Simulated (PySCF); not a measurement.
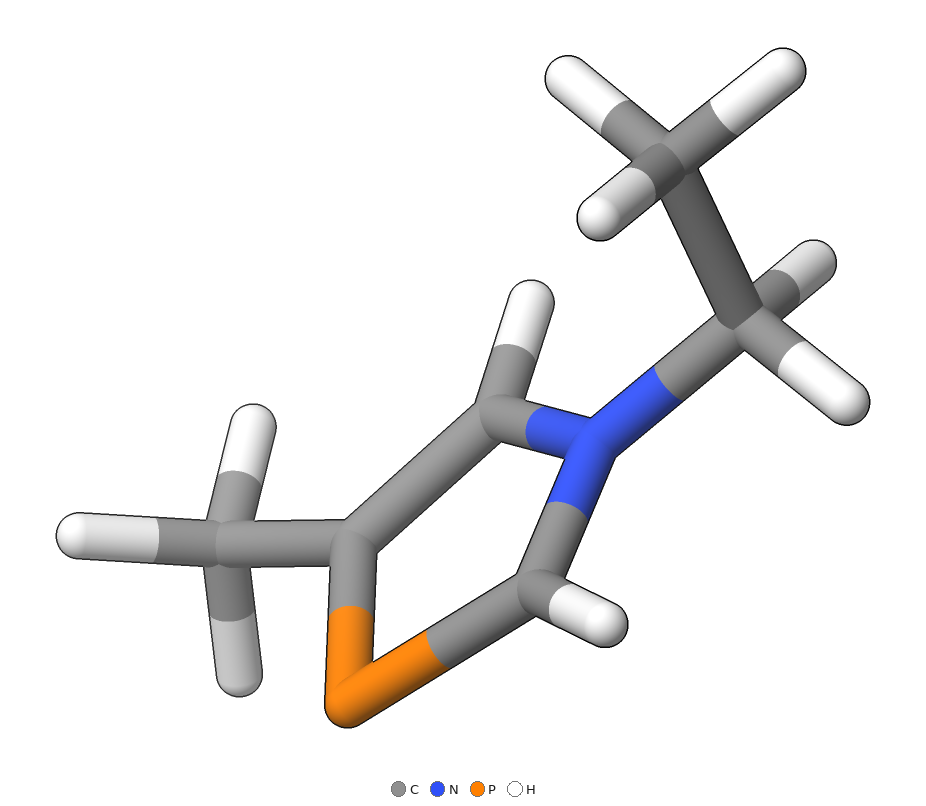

The geometry was computed by an optimisation with GFN2-xTB. No frequency run is at hand to confirm it as a minimum. Method: ωB97X-D/def2-SVPD, gas phase (PySCF 2.14.0). Excitations: vertical, linear response.

> Give the lowest vertical singlet excitation at this level.

5.48 eV.

> Give the dipole moment at this level.

3.80 D.

> Estimate the mean static polarisability.

101.8 bohr³.

> What is the brightest of the 8 lowest singlets?

6.40 eV.

The geometry is semi-empirical. Around P such bond lengths and angles can be off by a tenth of an ångström or more and by several degrees, and values that hang on the shape move with them.

Cost: the TDDFT wB97X-D/def2-SVPD run behind this (18 atoms in its input) took 49 s of wall time on one thread of Intel Xeon Platinum 8559C, with a peak memory of 1.1 GiB. The host was shared with other jobs, which can slow a run.
